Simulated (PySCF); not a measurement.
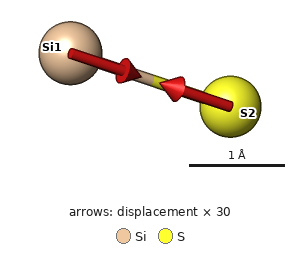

This is a relaxation of SiS. The starting structure is drawn; red arrows show the displacements, 30 times their true length. The two geometries are superimposed by the best rigid fit.

The picture is a ball-and-stick view, seen at a tilt.

The start comes from GFN2-xTB.

Method: PBE0-D3(BJ)/def2-SVP geometry optimisation, gas phase (PySCF 2.14.0, density-fitted response routines). 

> What happened in the run?

The largest moves after the best rigid fit, 0.030 Å, are those of Si1 and S2. Largest moves by element: S 0.030 Å, Si 0.030 Å. Among the contacts that change: Si1–S2 2.000 → 1.940 Å. Over 3 geometry steps the energy falls by 0.054 eV. Largest force component: 1.7 eV/Å at the start, 0.0027 eV/Å at the end.

Cost: the PBE0-D3(BJ)/def2-SVP geometry optimisation behind this (2 atoms in its input) needed 1.9 s of wall time on one thread (processor not recorded).
